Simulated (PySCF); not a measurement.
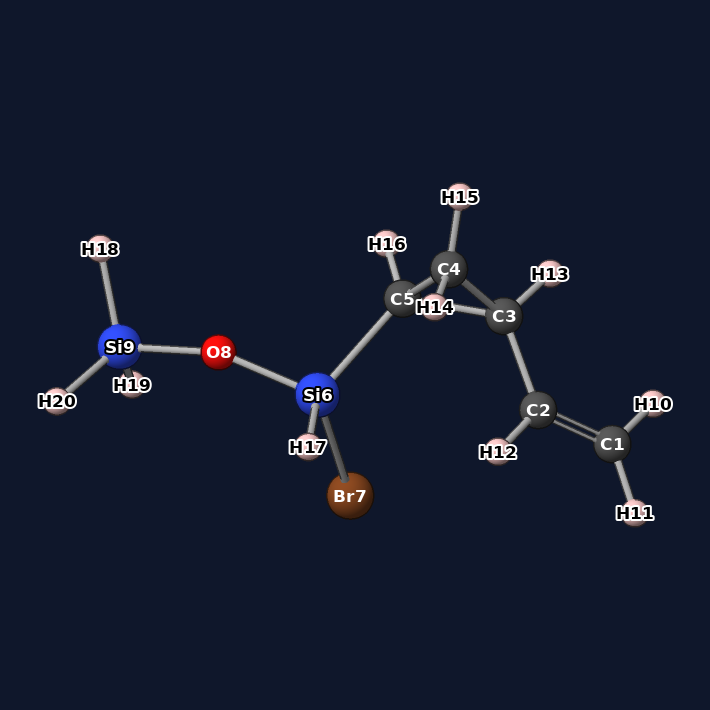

The questions are on Hirshfeld charges. The computed structure is the end point of a GFN2-xTB optimisation. No frequency run is at hand to confirm it as a minimum. Method: PBE0/pcSseg-1, gas phase (PySCF 2.14.0).

Give the Hirshfeld charges atom by atom.

```json
{"atom": "C1", "value (e)": "−0.11"}
{"atom": "C2", "value (e)": "−0.04"}
{"atom": "C3", "value (e)": "−0.04"}
{"atom": "C4", "value (e)": "−0.08"}
{"atom": "C5", "value (e)": "−0.14"}
{"atom": "Si6", "value (e)": "0.40"}
{"atom": "Br7", "value (e)": "−0.12"}
{"atom": "O8", "value (e)": "−0.30"}
{"atom": "Si9", "value (e)": "0.40"}
{"atom": "H10", "value (e)": "0.04"}
{"atom": "H11", "value (e)": "0.05"}
{"atom": "H12", "value (e)": "0.04"}
{"atom": "H13", "value (e)": "0.05"}
{"atom": "H14", "value (e)": "0.05"}
{"atom": "H15", "value (e)": "0.05"}
{"atom": "H16", "value (e)": "0.05"}
{"atom": "H17", "value (e)": "−0.08"}
{"atom": "H18", "value (e)": "−0.08"}
{"atom": "H19", "value (e)": "−0.08"}
{"atom": "H20", "value (e)": "−0.08"}
```

The geometry is semi-empirical. Around Br, Si such bond lengths and angles can be off by a tenth of an ångström or more and by several degrees, and values that hang on the shape move with them.

The PBE0/pcSseg-1 NMR shielding run behind this (20 atoms in its input) took 2 min on one thread of Arm Neoverse N1, with a peak memory of 1.1 GiB. The host was shared with other jobs.
